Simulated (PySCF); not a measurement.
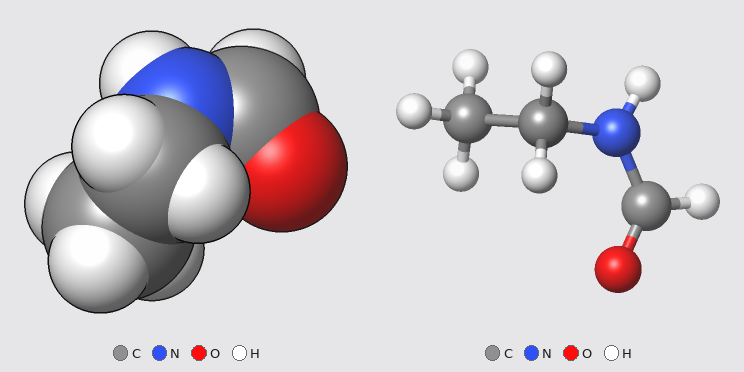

Source: calculation with PySCF.

Both panels show the same species.

> Give the formula.

C₃H₇NO, 12 atoms: 3 carbon, 7 hydrogen, 1 nitrogen and 1 oxygen.

> Give the symmetry (Schoenflies symbol).

C1.

> Name functional groups in it.

Among them: amide.

> Count the bonded pairs by element.

6 C–H, 2 C–N, 1 C–C, 1 C–O, 1 N–H.

Time and hardware: the PBE0-D3(BJ)/def2-SVP geometry optimisation behind this (12 atoms in its input) took 45 s (wall time) on one thread (processor not recorded).
